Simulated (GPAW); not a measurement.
# Work function of 1T-MnI2 monolayer at several levels, part 2 of 2

How far do functional and basis move the work function of 1T-MnI2 monolayer? Where a layer proves gapped, the work function hangs on where the smearing puts the Fermi level, and the band edges take its place.

GPAW 26.7.0; GPAW, PAW setups; layer in a repeated cell with vacuum, relaxation of atoms and in-plane cell (the session's first sound run).

So far, upper work function (eV): step 3 (plane waves, PBE) 4.88; step 4 (revPBE) 4.77; step 5 (LDA) 5.21.

**6. Self-consistent run: xc = "vdW-DF2"**

Level of this step: GPAW, PAW setups; slab in vacuum (GPAW).

The same geometry under vdW-DF2, to see how far the functional moves the levels against the vacuum (the van der Waals functionals take revPBE setups).

The input, run.py:

```python
import json
import numpy as np
from ase import Atoms
from gpaw import GPAW, PW

slab = Atoms(
    ['I', 'Mn', 'I'],
    positions=[
        [2.08311, 1.20268, 9.00000],
        [-0.00000, 0.00000, 10.65107],
        [0.00000, 2.40536, 12.30215]],
    cell=[[4.1662, 0.0, 0.0], [-2.08311, 3.60804, 0.0], [0.0, 0.0, 21.3021]],
    pbc=[True, True, False],
    magmoms=[0.0, 4.0, 0.0])

slab.calc = GPAW(mode=PW(400), xc='vdW-DF2', kpts={'size': (9, 9, 1), 'gamma': True},
                 occupations={'name': 'fermi-dirac', 'width': 0.05}, nbands='160%',
                 convergence={'density': 1e-05}, maxiter=200,
                 poissonsolver={'dipolelayer': 'xy'},
                 symmetry={'tolerance': 1e-3}, txt='slab.txt')
result = {}
energy = slab.get_potential_energy()
fermi = slab.calc.get_fermi_level()
v = slab.calc.get_electrostatic_potential().mean((0, 1)) - fermi
n = slab.calc.get_pseudo_density().mean((0, 1))
L = slab.cell[2, 2]
z = np.arange(len(v)) * L / len(v)
low, high = slab.positions[:, 2].min(), slab.positions[:, 2].max()
below, above = np.interp([low - 6.8, high + 6.8], z, v)
slopes = [np.interp(x, z, np.gradient(v, z)) for x in (low - 6.8, high + 6.8)]
eps = np.array([[slab.calc.get_eigenvalues(k, s) for k in range(len(slab.calc.get_ibz_k_points()))]
                for s in range(slab.calc.get_number_of_spins())]) - fermi
top, bottom = eps[eps < 0].max(), eps[eps > 0].min()
dipole = slab.get_dipole_moment()[2]
print(f'energy {energy:.4f} eV, Fermi level {fermi:.4f} eV, dipole {dipole:.5f} e A')
print(f'potential 6.8 A off the faces, from the Fermi level: lower {below:.4f} eV, upper {above:.4f} eV')
print(f'slope of the potential there: lower {slopes[0]:.5f}, upper {slopes[1]:.5f} eV/A')
print(f'nearest levels on the mesh: {top:.4f} and {bottom:.4f} eV')
print('magnetic moment', round(slab.get_magnetic_moment(), 3))
result.update(energy=energy, fermi=fermi, dipole=dipole, below=below, above=above, slopes=slopes, edges=[top, bottom],
              z=z.tolist(), v=v.tolist(), n=n.tolist(), positions=slab.positions.tolist(),
              forces=slab.get_forces(apply_constraint=False).tolist(), moments=slab.get_magnetic_moments().tolist())
json.dump(result, open('result.json', 'w'))
```

On the command line:

```
> OMP_NUM_THREADS=1 OPENBLAS_NUM_THREADS=1 python run.py
```

What it wrote:

```text
energy -271.0682 eV, Fermi level -2.3350 eV, dipole 0.00070 e A
potential 6.8 A off the faces, from the Fermi level: lower 5.3046 eV, upper 5.2977 eV
slope of the potential there: lower -0.00004, upper 0.00004 eV/A
nearest levels on the mesh: -0.4545 and 0.4896 eV
magnetic moment 5.0
```

Elapsed: 75 s, on 1 thread of INTEL XEON PLATINUM 8581C at 2.10GHz (Emerald Rapids), shared host; peak memory 0.52 GiB.

This step gave:

| Item | Value |
| --- | --- |
| dipole along the normal | 7.03e-4 e·Å |
| levels nearest the Fermi level on the mesh | -0.4545, 0.4896 eV from the Fermi level |
| upper work function | 5.298 eV |
| lower work function | 5.305 eV |
| site moments | 0.09998, 4.232, 0.09998 μB |
| upper ionisation energy | 5.752 eV |
| sum of the site moments | 4.432 μB |

Electrostatic potential energy of an electron (without an applied field's), less the Fermi level, planar mean against z:

| z (Å) | electrostatic potential energy of an electron (without an applied field's), less the Fermi level, planar mean (eV) |
| --- | --- |
| 0 | 5.30 |
| 1 | 5.30 |
| 2 | 5.30 |
| 3 | 5.30 |
| 4 | 5.30 |
| 5 | 5.30 |
| 6 | 5.29 |
| 7 | 5.13 |
| 8 | 2.37 |
| 9 | -14.4 |
| 10 | -2.54 |
| 11 | -4.55 |
| 12 | -10.9 |
| 13 | -1.26 |
| 14 | 4.88 |
| 15 | 5.27 |
| 16 | 5.30 |
| 17 | 5.30 |
| 18 | 5.30 |
| 19 | 5.30 |
| 20 | 5.30 |
| 21 | 5.30 |

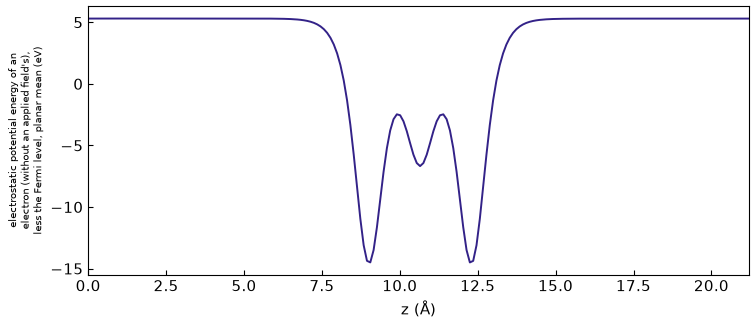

Electrostatic potential energy of an electron (without an applied field's), less the Fermi level, planar mean, plotted against z.

The highest filled level lies 0.455 eV under the Fermi level, so the ionisation energy from the upper face is 5.298 + 0.455 = 5.752 eV, against 5.471 eV in the base run.

**7. Self-consistent run: xc = "RPBE"**

The same geometry under RPBE, to see how far the functional moves the levels against the vacuum.

run.py: that of step 6 with these lines changed.

```diff
@@ -15,3 +15,3 @@
 
-slab.calc = GPAW(mode=PW(400), xc='vdW-DF2', kpts={'size': (9, 9, 1), 'gamma': True},
+slab.calc = GPAW(mode=PW(400), xc='RPBE', kpts={'size': (9, 9, 1), 'gamma': True},
                  occupations={'name': 'fermi-dirac', 'width': 0.05}, nbands='160%',
```

What it wrote:

```text
energy -13.2634 eV, Fermi level -1.8938 eV, dipole 0.00070 e A
potential 6.8 A off the faces, from the Fermi level: lower 4.7734 eV, upper 4.7665 eV
slope of the potential there: lower -0.00003, upper 0.00003 eV/A
nearest levels on the mesh: -0.6566 and 0.6838 eV
magnetic moment 5.0
```

Elapsed: 59 s, on 1 thread; peak memory 0.3 GiB.

This step gave:

* levels nearest the Fermi level on the mesh: -0.6566, 0.6838 eV from the Fermi level
* upper work function: 4.766 eV
* lower work function: 4.773 eV
* site moments: 0.07596, 4.298, 0.07596 μB
* upper ionisation energy: 5.423 eV
* sum of the site moments: 4.450 μB

The electrostatic potential energy of an electron (without an applied field's), less the Fermi level, planar mean by z:

| z (Å) | electrostatic potential energy of an electron (without an applied field's), less the Fermi level, planar mean (eV) |
| --- | --- |
| 0 | 4.77 |
| 1 | 4.77 |
| 2 | 4.77 |
| 3 | 4.77 |
| 4 | 4.77 |
| 5 | 4.77 |
| 6 | 4.76 |
| 7 | 4.62 |
| 8 | 2.03 |
| 9 | -14.6 |
| 10 | -2.72 |
| 11 | -4.74 |
| 12 | -11.1 |
| 13 | -1.55 |
| 14 | 4.40 |
| 15 | 4.75 |
| 16 | 4.77 |
| 17 | 4.77 |
| 18 | 4.77 |
| 19 | 4.77 |
| 20 | 4.77 |
| 21 | 4.77 |

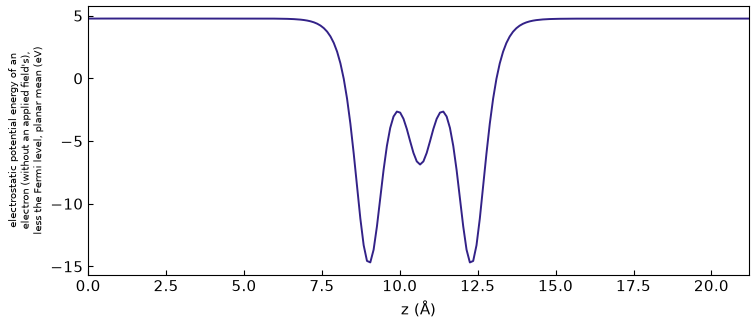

Electrostatic potential energy of an electron (without an applied field's), less the Fermi level, planar mean, plotted against z.

The highest filled level lies 0.657 eV under the Fermi level, so the ionisation energy from the upper face is 4.766 + 0.657 = 5.423 eV, against 5.471 eV in the base run.

**8. OptPBE vdW: xc = "optPBE-vdW"**

The same geometry under optPBE-vdW, to see how far the functional moves the levels against the vacuum (the van der Waals functionals take revPBE setups).

run.py: that of step 7 with these lines changed.

```diff
@@ -15,3 +15,3 @@
 
-slab.calc = GPAW(mode=PW(400), xc='RPBE', kpts={'size': (9, 9, 1), 'gamma': True},
+slab.calc = GPAW(mode=PW(400), xc='optPBE-vdW', kpts={'size': (9, 9, 1), 'gamma': True},
                  occupations={'name': 'fermi-dirac', 'width': 0.05}, nbands='160%',
```

What it wrote:

```text
energy -52.9659 eV, Fermi level -2.2249 eV, dipole 0.00070 e A
potential 6.8 A off the faces, from the Fermi level: lower 5.1462 eV, upper 5.1393 eV
slope of the potential there: lower -0.00003, upper 0.00003 eV/A
nearest levels on the mesh: -0.5559 and 0.5870 eV
magnetic moment 5.0
```

Wall time 80 s (1 thread); peak memory 0.52 GiB.

This step gave:

| Item | Value |
| --- | --- |
| dipole along the normal | 7.02e-4 e·Å |
| levels nearest the Fermi level on the mesh | -0.5559, 0.5870 eV from the Fermi level |
| upper work function | 5.139 eV |
| lower work function | 5.146 eV |
| site moments | 0.08601, 4.272, 0.08601 μB |
| upper ionisation energy | 5.695 eV |
| sum of the site moments | 4.444 μB |

The highest filled level lies 0.556 eV under the Fermi level, so the ionisation energy from the upper face is 5.139 + 0.556 = 5.695 eV, against 5.471 eV in the base run.

**9. Real-space grid: mode = "fd"**

A real-space grid is a second complete basis, so it checks the plane-wave result.

run.py: that of step 8 with these lines changed.

```diff
@@ -3,3 +3,3 @@
 from ase import Atoms
-from gpaw import GPAW, PW
+from gpaw import GPAW
 
@@ -15,3 +15,3 @@
 
-slab.calc = GPAW(mode=PW(400), xc='optPBE-vdW', kpts={'size': (9, 9, 1), 'gamma': True},
+slab.calc = GPAW(mode='fd', h=0.18, xc='PBE', kpts={'size': (9, 9, 1), 'gamma': True},
                  occupations={'name': 'fermi-dirac', 'width': 0.05}, nbands='160%',
```

What it wrote:

```text
energy -13.9611 eV, Fermi level -4.8869 eV, dipole 0.00052 e A
potential 6.8 A off the faces, from the Fermi level: lower 4.8904 eV, upper 4.8834 eV
slope of the potential there: lower -0.00000, upper 0.00000 eV/A
nearest levels on the mesh: -0.5889 and 0.6169 eV
magnetic moment 5.0
```

It took 3.6 min on 1 thread; peak memory 0.87 GiB.

This step gave:

* dipole along the normal: 5.18e-4 e·Å
* levels nearest the Fermi level on the mesh: -0.5889, 0.6169 eV from the Fermi level
* upper work function: 4.883 eV
* lower work function: 4.890 eV
* site moments: 0.08032, 4.278, 0.08032 μB
* upper ionisation energy: 5.472 eV
* sum of the site moments: 4.439 μB

The highest filled level lies 0.589 eV under the Fermi level, so the ionisation energy from the upper face is 4.883 + 0.589 = 5.472 eV, against 5.471 eV in the base run.

**10. Atomic orbitals: mode = "lcao"**

Atom-centred orbitals end a few angstrom from the surface, which tests how much the density's tail matters.

run.py: that of step 9 with these lines changed.

```diff
@@ -15,4 +15,4 @@
 
-slab.calc = GPAW(mode='fd', h=0.18, xc='PBE', kpts={'size': (9, 9, 1), 'gamma': True},
-                 occupations={'name': 'fermi-dirac', 'width': 0.05}, nbands='160%',
+slab.calc = GPAW(mode='lcao', basis='dzp', h=0.18, xc='PBE', kpts={'size': (9, 9, 1), 'gamma': True},
+                 occupations={'name': 'fermi-dirac', 'width': 0.05}, nbands='120%',
                  convergence={'density': 1e-05}, maxiter=200,
```

What it wrote:

```text
energy -12.9709 eV, Fermi level -4.5350 eV, dipole 0.00052 e A
potential 6.8 A off the faces, from the Fermi level: lower 4.5385 eV, upper 4.5315 eV
slope of the potential there: lower -0.00000, upper -0.00000 eV/A
nearest levels on the mesh: -0.7912 and 0.8620 eV
magnetic moment 5.0
```

The job ended after 78 s (1 thread; peak memory 0.34 GiB).

This step gave:

```yaml
dipole_along_the_normal: 5.19e-4 e·Å
levels_nearest_the_fermi_level_on_the_mesh: -0.7912, 0.8620 eV from the Fermi level
upper_work_function: 4.532 eV
lower_work_function: 4.538 eV
site_moments: 0.07214, 4.345, 0.07214 μB
upper_ionisation_energy: 5.323 eV
sum_of_the_site_moments: 4.489 μB
```

The highest filled level lies 0.791 eV under the Fermi level, so the ionisation energy from the upper face is 4.532 + 0.791 = 5.323 eV, against 5.471 eV in the base run.

**11. Cost and result by level**

Times are for 1 thread of INTEL XEON PLATINUM 8581C at 2.10GHz (Emerald Rapids), shared host. The series side by side:

| no. | run | upper ionisation energy (eV) | time | memory (GiB) |
| --- | --- | --- | --- | --- |
| 1 | pw | 5.471 | 57 s | 0.31 |
| 2 | revPBE | 5.414 | 56 s | 0.3 |
| 3 | LDA | 5.650 | 54 s | 0.29 |
| 4 | vdW DF2 | 5.752 | 75 s | 0.52 |
| 5 | RPBE | 5.423 | 59 s | 0.3 |
| 6 | optPBE vdW | 5.695 | 80 s | 0.52 |
| 7 | fd | 5.472 | 3.6 min | 0.87 |
| 8 | lcao | 5.323 | 78 s | 0.34 |

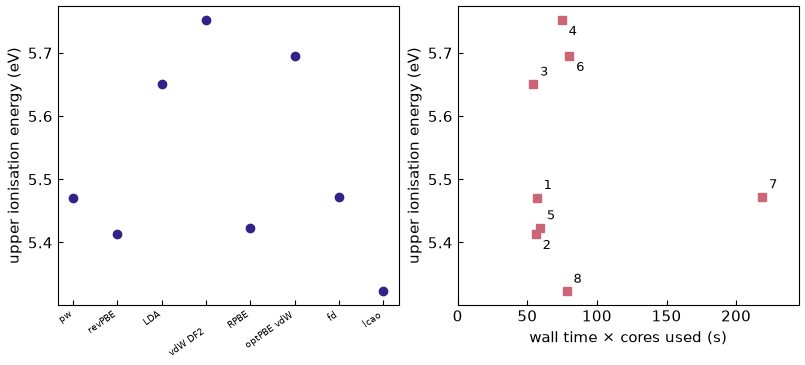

The series as plots; the last panel sets the first result against cost, with the runs numbered as in the table.

**12. Side by side**

Results and costs are gathered.

This step: comparison of work functions, dipole and cost (GPAW 26.7.0).

Ladder, by row:

| step | code | work function, upper (eV) | work function, lower (eV) | dipole (e Å) | wall time (s) | peak memory (GiB) | threads |
| --- | --- | --- | --- | --- | --- | --- | --- |
| pw | GPAW | 4.882 | 4.889 | 7.05e-4 | 56.75 | 0.31 | 1 |
| revPBE | GPAW | 4.77 | 4.777 | 7.03e-4 | 56.04 | 0.3 | 1 |
| LDA | GPAW | 5.215 | 5.222 | 7.11e-4 | 54.13 | 0.29 | 1 |
| vdW-DF2 | GPAW | 5.298 | 5.305 | 7.03e-4 | 74.74 | 0.52 | 1 |
| RPBE | GPAW | 4.766 | 4.773 | 7.03e-4 | 59.09 | 0.3 | 1 |
| optPBE-vdW | GPAW | 5.139 | 5.146 | 7.02e-4 | 80.12 | 0.52 | 1 |
| fd | GPAW | 4.883 | 4.89 | 5.18e-4 | 218.7 | 0.87 | 1 |
| lcao | GPAW | 4.532 | 4.538 | 5.19e-4 | 78.21 | 0.34 | 1 |

**13. A changed run**

One more run, with changed settings.

This step: GPAW, PAW setups; slab in vacuum (GPAW 26.7.0).

run.py: that of step 10 with these lines changed.

```diff
@@ -3,3 +3,3 @@
 from ase import Atoms
-from gpaw import GPAW
+from gpaw import GPAW, PW
 
@@ -12,8 +12,8 @@
     cell=[[4.1662, 0.0, 0.0], [-2.08311, 3.60804, 0.0], [0.0, 0.0, 21.3021]],
-    pbc=[True, True, False],
+    pbc=[True, True, True],
     magmoms=[0.0, 4.0, 0.0])
 
-slab.calc = GPAW(mode='lcao', basis='dzp', h=0.18, xc='PBE', kpts={'size': (9, 9, 1), 'gamma': True},
-                 occupations={'name': 'fermi-dirac', 'width': 0.05}, nbands='120%',
-                 convergence={'density': 1e-05}, maxiter=200,
+slab.calc = GPAW(mode=PW(400), xc='PBE', kpts={'size': (9, 9, 1), 'gamma': True},
+                 occupations={'name': 'fermi-dirac', 'width': 0.05}, nbands='160%',
+                 convergence={'density': 1e-05}, maxiter=75,
                  poissonsolver={'dipolelayer': 'xy'},
```

What it wrote:

```text
AssertionError
```

It took 1.2 s on 1 thread; peak memory 0.16 GiB.

The program refused the input before any cycle.

The fault put into the input: a dipole layer in a cell that repeats along the normal (pbc_z = true).

**14. Outcome**

```json
{
 "work function, upper and lower face (Fermi level placed in the gap by the smearing)": "4.882 and 4.889 eV",
 "ionisation energy from the upper face (highest filled level on the mesh)": "5.47 eV",
 "electron affinity from the upper face (lowest empty Kohn-Sham level on the mesh)": "4.27 eV",
 "dipole along the normal": "7.0e-4 e Å"
}
```

With plane waves and PBE the ionisation energy from the upper face is 5.47 eV and the Kohn-Sham electron affinity 4.27 eV. The levels nearest the Fermi level on the mesh lie 1.21 eV apart, so the slab is gapped there: the smearing puts the Fermi level inside the gap, and from either face the ionisation energy is the work function plus 0.59 eV. Both are Kohn-Sham levels on the mesh, and semilocal gaps are too small, so the affinity tends to come out too large and the ionisation energy too small. Work functions of a gapped slab move with the place of the Fermi level in the gap; over the runs without a planted fault the highest filled level on the mesh lies 5.32 (lcao) to 5.75 eV (vdW-DF2) under the upper vacuum level. The starting lattice was a guess from atomic radii; the relaxation moved it by 10 %. With elements this heavy, spin-orbit coupling can move band edges by tenths of an eV. The small printed dipole stands for a step of -8.5 meV from the lower to the upper face, and the probes find -7.0 meV; values this small are near the numerical noise of both. One magnetic start was tried; another order may lie lower. The layer's cell and atoms come from the relaxation; spin-orbit coupling and temperature are left out.

[Logs are printed without paths, hosts, clocks, repeated set-up lines and the standing remarks that a program may print on its own settings, such as how far it seeks lower states.]

[Hosts, paths, dates, database ids (printed as entryN), source tags and the programs' standing remarks are cut or masked in the printed files.]
